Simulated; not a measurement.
# Band structure of 1T-PtSe₂ 3 layers

1T-PtSe₂ 3 layers, a = 3.709 Å in the plane. These bands were taken from a PBE calculation by the program (a plane-wave cutoff of 420 eV and 12 × 12 × 1 k-points). Zero is the top of the valence band.

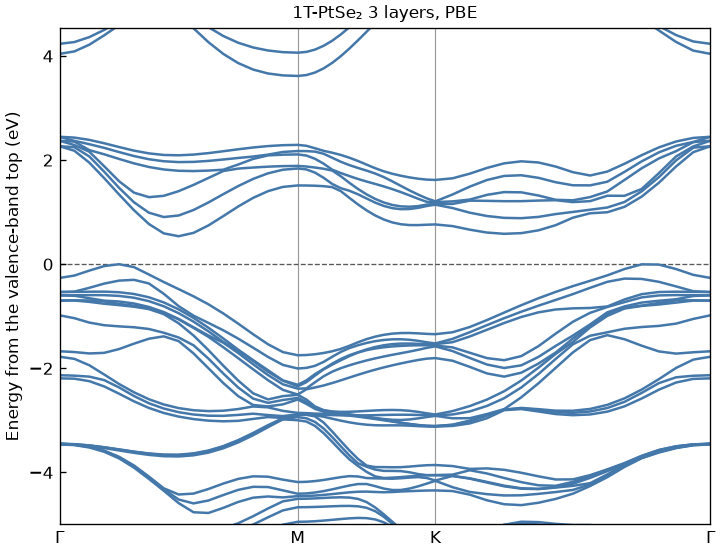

Along this path the valence-band top lies between Γ and M (about 25 % of the way from Γ) and the conduction-band bottom between Γ and M (about 50 % of the way from Γ). The gap between them is 0.54 eV and indirect; the smallest vertical gap is 0.93 eV, between Γ and M (about 44 % of the way from Γ). Another maximum, between Γ and K (about 25 % of the way from Γ), lies only 2 meV lower. Spin–orbit coupling is left out.

| point | highest filled (eV) | lowest empty (eV) | difference (eV) |
| --- | --- | --- | --- |
| Γ | −0.26 | 2.27 | 2.53 |
| M | −1.75 | 1.51 | 3.26 |
| K | −1.34 | 0.76 | 2.11 |

Cost of the run (SCF, bands and DOS, PBE-D3(BJ), PtSe2, 9 atoms, k-mesh 12×12×1, cutoff 420 eV): 60 s of wall time on 4 threads of Arm Neoverse V1, shared host.
